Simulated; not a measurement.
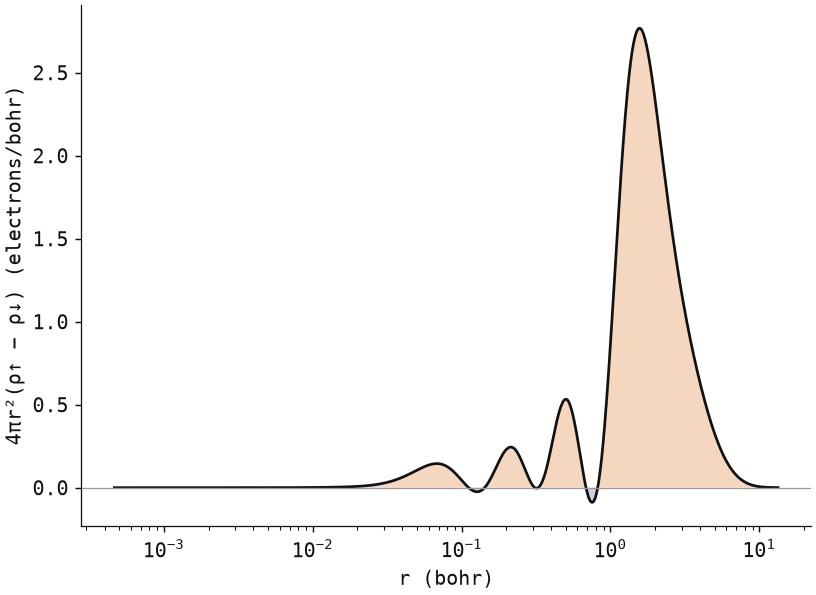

System: the neutral hassium atom, configuration [Rn] 5f14 6d4 7s2 7p2 (high spin). The calculation used the in-house radial solver at this level: scalar-relativistic Kohn-Sham, exchange-only PBE, spin-polarised, spherical densities, finite nucleus.

The plot shows the radial spin density.

Describe it and give its main numbers.

Answer. The curve integrates to 6 unpaired electrons, held by 6d (+4) and 7p (+2). Its largest value, 2.77 electrons/bohr, lies near r = 1.6 bohr. Regions of the opposite sign hold 0.0086 electrons in all, from the polarisation of filled shells.

Run time: the run behind this needed 0.49 s of wall time on one thread (processor not recorded).
